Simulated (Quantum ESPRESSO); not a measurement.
# In₂Se₂, 2 layers, AA' stacking: electron bands

In₂Se₂, 2 layers, AA' stacking, a = 4.030 Å in the plane. The plot shows bands taken from a PBE calculation by Quantum ESPRESSO. Dots are the computed points. Zero is the top of the valence band.

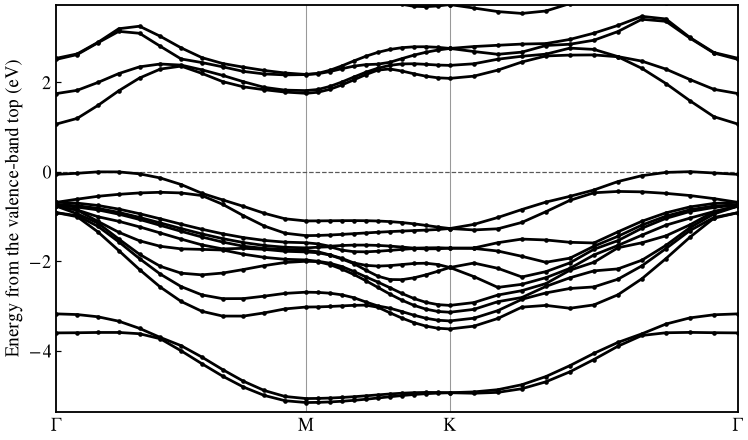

**Where on the path does the valence band peak?** Between Γ and K (about 17 % of the way from Γ). Another maximum, between Γ and M (about 17 % of the way from Γ), lies only 5 meV lower.

**Where does the lowest empty state lie?** At Γ.

**Is the gap on this path direct, and how large is it?** Indirect, 1.06 eV; the smallest vertical gap is 1.12 eV.

PBE as a rule gives too small a gap, so the measured one is probably larger. Spin–orbit coupling is left out.

Measured cost of this study's runs, whether or not they are used above (Quantum ESPRESSO's pw.x, PBE, InSe, 8 atoms, cutoff 40 Ry), all on 4 MPI ranks of Arm Neoverse V2, shared host:

| run | k-mesh | wall time |
| --- | --- | --- |
| SCF | 12×12×1 | 84 s |
| bands at fixed density | – | 2.2 min |

Each time is that of one step. Some steps read the files of earlier runs, which need not all be listed here.

[This study's Quantum ESPRESSO runs used version 7.5.]
